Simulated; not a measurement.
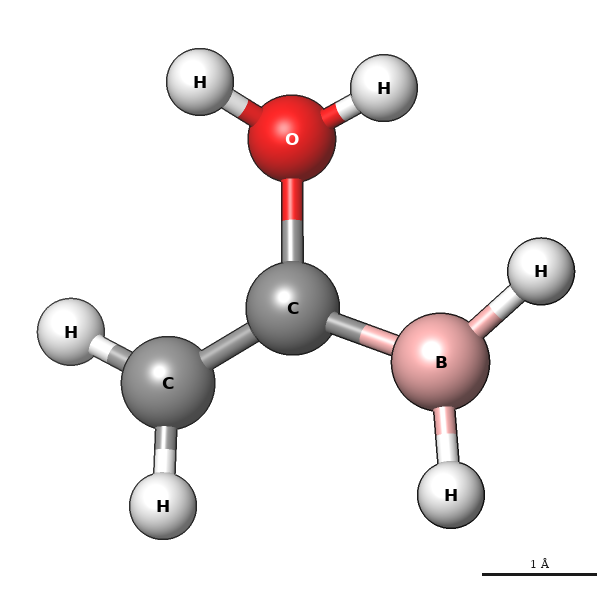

Rendered structure (ball-and-stick style). Every bond is drawn as one stick, whatever its order.

The species has charge +1 and is a spin singlet. The geometry was computed by an optimisation with PBE-D4/def2-SVP. No frequency run is at hand to confirm it as a minimum.

**Which formula does it have?**

C2H6BO(+), 10 atoms: 2 carbon, 6 hydrogen, 1 boron and 1 oxygen.

**How many sets of symmetry-equivalent atoms are there?**

10: 1 B, 1 C, 1 C, 1 O, 1 H, 1 H, 1 H, 1 H, 1 H, 1 H.

Cost: the calculation behind this (10 atoms in its input) took 17 s of wall time on 2 threads of AMD EPYC 7B13. The host was shared, and the program was a development build.
